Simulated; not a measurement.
# How the conductance of NbN/SiC/TiC changes with thickness, part 7 of 7

Wanted: T(E), the conductance and its decay constant for NbN/SiC/TiC. The lower electrode is NbN rock salt(111), the upper one TiC rock salt(111); the barrier is SiC zinc blende(111) (whole bilayers). In the first transport cell, after relaxation, the nearest pair of electrode and barrier is N–C at 3.62 Å, at a slant, too long for a bond, at the lower face and C–Si at 2.31 Å, at a slant, at the upper one. A gap without bonds adds to the barrier. All share a net of side 3.125 Å, which strains the lower electrode by +0.0 %, the upper one by +2.1 % and the barrier by +0.9 %, against typed lattice constants near PBE's. The first steps treat the bulk electrodes alone.

PBE DFT, plane waves, PAW files (the session's first sound run).

So far. Step 12 (Conductance on a fine mesh, atomic planes in the …): G = 6.2e12 S/m² (1/G = 0.163 Ω µm²), 0.56 times the step before of this kind, a change inside the error estimates. The largest error estimate is 153 %, from the leads' potential steps. In the worse lead the potential repeats within 52 meV, which the program flags as too much for a lead, so G carries that doubt. Step 14 (Decay with thickness): From the end points alone, β = ln(8.03e+13 / 6.15e+12) / 17.43 Å = 2.57 / 17.43 Å = 0.15 Å⁻¹.

### 16. A repeat with changed settings, 34 atoms

This step: PBE DFT, plane waves, PAW files; ballistic transmission by layer matching between semi-infinite leads; changed: output.transmission.leads = null.

System of this step: NbN/SiC/TiC. The cell holds 34 atoms: 8 N, 7 Nb, 10 C, 2 Si and 7 Ti. Cell: a = 3.125 Å, b = 3.125 Å, c = 56.257 Å, α = 90.0°, β = 90.0°, γ = 120.0°. Regions: left electrode, 15 atoms (8 N and 7 Nb); barrier, 4 atoms (2 C and 2 Si); right electrode, 15 atoms (8 C and 7 Ti). Vacuum lies along c.

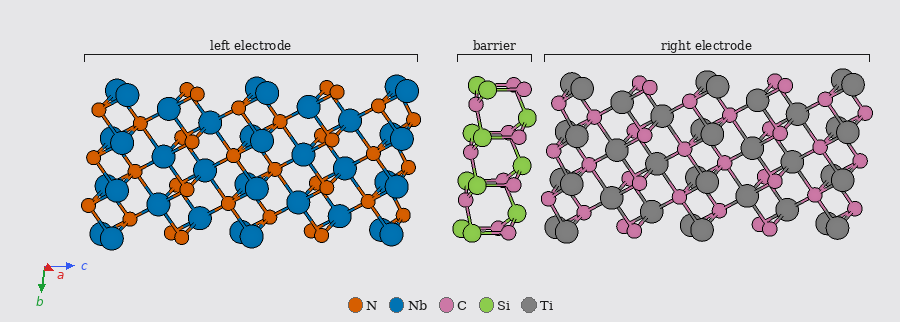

The cell of this step (nitrogen orange, niobium blue, carbon pink, silicon green, titanium grey). 1×3×1 cells are drawn. Some periodic images of atoms are drawn too.

This run repeats an earlier one, its twin (the conductance run, 4 atomic planes between the electrodes), with one setting changed (output.transmission.leads; files written aside). It is meant to test whether the program finds a usable lead, or takes the one named. Where the input is shown as a difference, that is against the step before, not the twin.

input.yaml

```yaml
crystal:
  lattice:
    - [3.125, 0.0, 0.0]
    - [-1.5625, 2.7063293868, 0.0]
    - [0.0, 0.0, 56.2571690979]
  atoms:
    - { symbol: "N", position: [0.66666667, 0.33333333, 0.1244285859] }
    - { symbol: Nb, position: [0.0, 0.0, 0.1471192759] }
    - { symbol: "N", position: [0.33333333, 0.66666667, 0.1698099659] }
    - { symbol: Nb, position: [0.66666667, 0.33333333, 0.192500656] }
    - { symbol: "N", position: [0.0, 0.0, 0.215191346] }
    - { symbol: Nb, position: [0.33333333, 0.66666667, 0.237882036] }
    - { symbol: "N", position: [0.66666667, 0.33333333, 0.260572726] }
    - { symbol: Nb, position: [0.0, 0.0, 0.283263416] }
    - { symbol: "N", position: [0.33333333, 0.66666667, 0.305954106] }
    - { symbol: Nb, position: [0.66666667, 0.33333333, 0.328644796] }
    - { symbol: "N", position: [0.0, 0.0, 0.351335486] }
    - { symbol: Nb, position: [0.33333333, 0.66666667, 0.374026176] }
    - { symbol: "N", position: [0.66666667, 0.33333333, 0.396716866] }
    - { symbol: Nb, position: [0.0, 0.0, 0.419407556] }
    - { symbol: "N", position: [0.33333333, 0.66666667, 0.4358651287] }
    - { symbol: C, position: [0.66666667, 0.33333333, 0.4915904568] }
    - { symbol: Si, position: [0.0, 0.0, 0.4978544897] }
    - { symbol: C, position: [0.0, 0.0, 0.5334013632] }
    - { symbol: Si, position: [0.33333333, 0.66666667, 0.5465728277] }
    - { symbol: C, position: [0.66666667, 0.33333333, 0.5722695244] }
    - { symbol: Ti, position: [0.0, 0.0, 0.5898692635] }
    - { symbol: C, position: [0.33333333, 0.66666667, 0.611846352] }
    - { symbol: Ti, position: [0.66666667, 0.33333333, 0.6338234405] }
    - { symbol: C, position: [0.0, 0.0, 0.655800529] }
    - { symbol: Ti, position: [0.33333333, 0.66666667, 0.6777776175] }
    - { symbol: C, position: [0.66666667, 0.33333333, 0.699754706] }
    - { symbol: Ti, position: [0.0, 0.0, 0.7217317945] }
    - { symbol: C, position: [0.33333333, 0.66666667, 0.743708883] }
    - { symbol: Ti, position: [0.66666667, 0.33333333, 0.7656859715] }
    - { symbol: C, position: [0.0, 0.0, 0.78766306] }
    - { symbol: Ti, position: [0.33333333, 0.66666667, 0.8096401485] }
    - { symbol: C, position: [0.66666667, 0.33333333, 0.831617237] }
    - { symbol: Ti, position: [0.0, 0.0, 0.8535943256] }
    - { symbol: C, position: [0.33333333, 0.66666667, 0.8755714141] }
kpoints:
  mp_grid: { grid: [12, 12, 1] }
scf:
  occupations: { method: fermi_dirac, width: 0.1 }
  max_iter: 150
hamiltonian:
  xc: pbe
output:
  transmission: { kmesh: [30, 30], e_range: [-0.26, 0.27], de: 0.0375 }
```

On the command line:

```console
$ dft run input.yaml --threads 4 --pin off --max-ram 12288MiB --backend cpu --events-out ev --progress --plain --runs-dir out
```

Numbers of over 12 decimals in the logs are rounded to 6 here.

Log:

```text
[...]
Crystal: 34 atoms, lattice volume = 475.783 Å³
Basis set: ecut = 420 eV, 9237 PW (Γ)
Bands: 166, of which v1, the nominal top of the filled ones, is band 132 counted from 1 (131 counted from 0)
Symmetry: 6 space group operations
[...]
k-points: 19 of 144 (time reversal used)
[...]
SCF iter   1: F=—  HF=-56232.651885 eV  |F-HF|=—  |Δ(HF+E_count)|=         —  Δρ=1.18e-2  dr2=1.50e2  ethr=1.77e-3  ⟨swp⟩=6.4  Hψ=14373  notcnv=0
[...]
SCF iter  10: F=-56232.284423 eV  HF=-56232.284423 eV  |F-HF|=8.37e-8  |Δ(HF+E_count)|=   2.14e-9  Δρ=2.66e-6  dr2=9.49e-8  ethr=3.80e-11  ⟨swp⟩=10.7  Hψ=11514  notcnv=0
SCF 1 converged in 10 iterations: F = -56232.284423 eV  dr2 = 9.49e-8
[...]
transmission: 1038 of 10374 steps passed
transmission: 2076 of 10374 steps passed
[...]
transmission: 10374 of 10374 steps passed
SCF converged after 10 iterations
Free energy (F): -56232.284423 eV
[...]
Internal energy: -56231.834936 eV  (E = F + TS)
E sigma→0 (E₀):  -56232.059679 eV
Entropy (-TS):   -0.449488 eV (-13.220 meV/atom)
Fermi energy:    10.045734 eV
[...]
--- Band table (eV; the first three rows and the last of 19) ---
  k-point 0: bands = [... 128 lower, 9.6606, 9.6606, 9.9502, 9.9522, 9.9522, 10.2433, 10.4453, 10.4453, ... 30 higher]
  k-point 1: bands = [... 128 lower, 9.6343, 9.7697, 9.7894, 9.9405, 10.0146, 10.0929, 10.2082, 10.2455, ... 30 higher]
  k-point 2: bands = [... 128 lower, 9.4631, 9.8400, 9.8521, 9.9000, 9.9092, 10.1144, 10.2297, 10.2667, ... 30 higher]
  k-point 18: bands = [... 128 lower, 9.5988, 9.8520, 9.8900, 10.0330, 10.1185, 10.3237, 10.5316, 10.6395, ... 30 higher]
--- Transmission ---
  basis      : 73 plane waves across, 79 finite elements along
  points     : 91, standing for a mesh of 30 x 30
[...]
filled         : 25.0 meV under the level at which it is neutral
    channels       : 1.788889e0 a spin
[...]
slowest decay  : 0.0061 /Å at (0.2667, 0.1667)
[...]
filled         : 11.2 meV over the level at which it is neutral
    channels       : 4.100000e-1 a spin
[...]
slowest decay  : 0.0069 /Å at (0.1667, 0.0333)
  junction   : crystal 0 to crystal 1, 15.81 to 40.51 Å
    transmission   : 9.210549e-2 a spin
[...]
resistance     : 1.0792e-2 Ω µm² beyond half of each lead's own
  junction   : crystal 0 to crystal 0, 15.81 to 69.51 Å
    transmission   : 1.654119e-14 a spin
[...]
resistance     : 9.5543e10 Ω µm² beyond half of each lead's own
  junction   : crystal 1 to crystal 0, 42.99 to 69.51 Å
    transmission   : 7.975224e-15 a spin
[...]
resistance     : 1.7539e11 Ω µm² beyond half of each lead's own
  junction   : crystal 1 to crystal 1, 42.99 to 96.77 Å
    transmission   : 2.211558e-15 a spin
[...]
resistance     : 1.7513e11 Ω µm² beyond half of each lead's own
```

Wall time 6.9 min (4 threads of Arm Neoverse V1, shared host); peak memory 2.5 GiB; 25 min of CPU time.

This number moved little. The conductance is 8.0e13 S/m² against 8.0e13 S/m² in the twin: no change within 1 %, at 2.1 times the CPU time.

Side by side:

| quantity | this run | sound run | difference |
| --- | --- | --- | --- |
| transmission at the Fermi level (a spin, zone mean) | 0.092105 | 0.092103 | 2.6e-6 |
| channels of the lower lead | 1.7889 | 1.7956 | -0.00667 |
| potential step in the lower lead (meV) | 52.1 | 25.2 | 26.9 |
| ballistic conductance of the lower lead (S/m²) | 1.661e15 | 1.663e15 | -1.9e12 |
| junction conductance (S/m²) | 8.044e13 | 8.035e13 | 9.2e10 |
| resistance-area product beyond the leads (Ω um²) | 0.010792 | 0.010807 | -1.5e-5 |

The two runs differ clearly in the potential step in the lower lead: 52.1 meV against 25.2 meV.

### 17. Results

```json
{
 "1/G at 7.67 Å gap": "0.0124 Ω um²",
 "1/G at 25.1 Å gap": "0.163 Ω um²",
 "decay constant β": "0.17 Å⁻¹"
}
```

**Reading.** A fit of ln G against d gives β = 0.17 Å⁻¹, and step by step the slopes are -0.23, 0.12, 0.23, 0.22, 0.22 and 0.24 Å⁻¹. They differ by more than a fifth, so the fit is an average; how much of this is a real bend and how much error of the runs wasn't traced. At the Fermi level the layers of the barrier in the wide-window run (6 planes) hold from 0.086 to 1.3 states an eV and atom: none is empty there, through tails of the electrodes' states or through bands of its own. The program's largest error estimate on these conductances is 196 %, from the leads' potential steps, in the run that gave 3.3e13 S/m², so that value may be off by a large factor, and what is derived from it shares the doubt. In 7 of these 7 runs a lead's potential steps by more than 25 meV, which the program flags as too much. No spin-orbit coupling, phonons, disorder or image charges enter; the interfaces are ordered, one cell wide and lattice-matched by strain. Semilocal gaps are too small, which can bring a band edge of the barrier nearer to the Fermi level than it is.

[Logs are printed without paths, hosts, clocks, repeated set-up lines and the standing remarks that a program may print on its own settings, such as how far it seeks lower states.]

[Hosts, paths, dates, database ids (printed as entryN), source tags and the programs' standing remarks are cut or masked in the printed files.]
